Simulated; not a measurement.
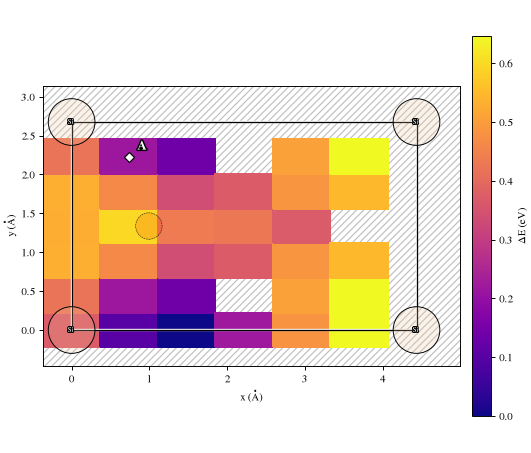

Cl on a two-dimensional sheet of SiO of the puckered type (4 atoms of substrate and one adsorbate in a 1 × 1 cell). Cl is moved over the surface cell; relaxed at each place: the height of the adsorbate's atoms; substrate rigid; the origin of the map has the adsorbate above Si1. Places are given modulo a cell vector. The map is drawn in real space over the plane of the surface. Grid: 6 × 6 points; 22 points were computed and 11 follow by symmetry. At 3 points there is no value. Energies: eV, counted from the lowest grid point. The relaxed height changes by up to 1.1 Å between neighbouring points. The magnetic moment jumps between some neighbouring points. With one adsorbate in each 1 × 1 cell, its nearest image is 2.7 Å away, so neighbouring adsorbates interact. Level of theory: DFT PBE+D3(BJ), scalar-relativistic, plane waves, PAW. Settings: cutoff 420 eV, k-mesh 6×10×1, gaussian smearing 0.05 eV, spin-polarised.

The picture shows one coloured cell a grid point, labelled circles for the atoms of the top layer and small ones for the second layer, the outline of one cell of the plane, hatched blanks where no value was computed, the point A.

Q: Is A at rest? If not, where is it pushed?

A: A, at (1/6, 5/6) of the cell vectors, is not a stationary point. The computed force is 0.59 eV/Å in the plane, pointing up and right in the picture (components 0.32 and 0.50 eV/Å).

PAW datasets: the set soft_1.

Cost: the run behind this (5 atoms in its input) needed 65 min of wall time on one thread of AMD EPYC 7R43 (Zen 3). The command was `dft run input.yaml --threads 1 --pin off --max-ram 3072MiB --backend cpu --events-out ev --progress --plain --runs-dir out`. The host was shared, and the program was a development build.
